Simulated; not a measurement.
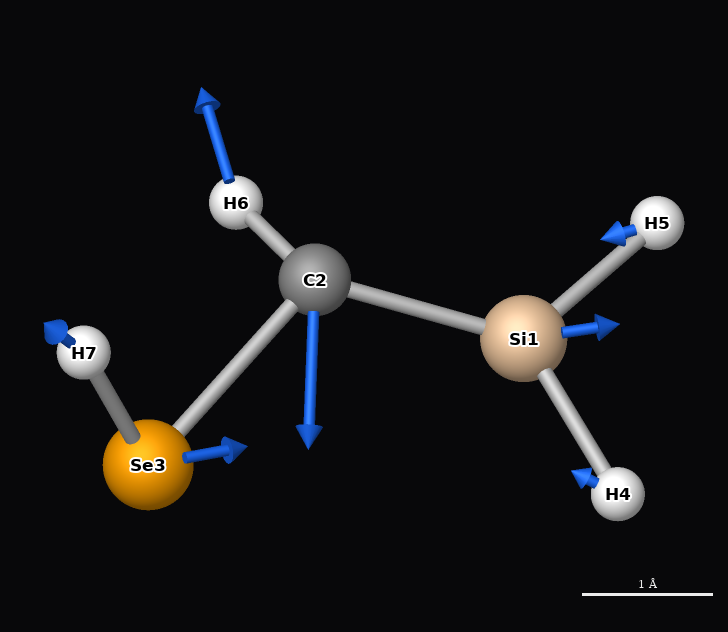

Arrows show the forces on the atoms, 0.4 Å of arrow for 1 eV/Å; forces under a tenth of the largest aren't drawn. Level of theory: r2SCAN-D4/def2-TZVPP.

**On which atom is the force largest, and how large is it?**

On C2: 2.72 eV/Å.

**Which bond do the forces act along most?**

C2–H6, now 1.037 Å: the forces push its atoms apart, so a first step downhill lengthens it.

List the force components in the frame of the picture (x right, y up, z towards the viewer), in eV/Å.

```
atom     Fx     Fy     Fz
 Si1   1.13   0.17  −0.17
  C2  −0.10  −2.67   0.49
 Se3   1.23   0.23  −0.57
  H4  −0.50   0.25   0.12
  H5  −0.67  −0.20   0.20
  H6  −0.55   1.83  −0.82
  H7  −0.53   0.39   0.75
```

Time and hardware: the r2SCAN-D4/def2-TZVPP run behind this (7 atoms in its input) took 3.2 s of wall time on 4 threads (processor not recorded). The program was a development build.
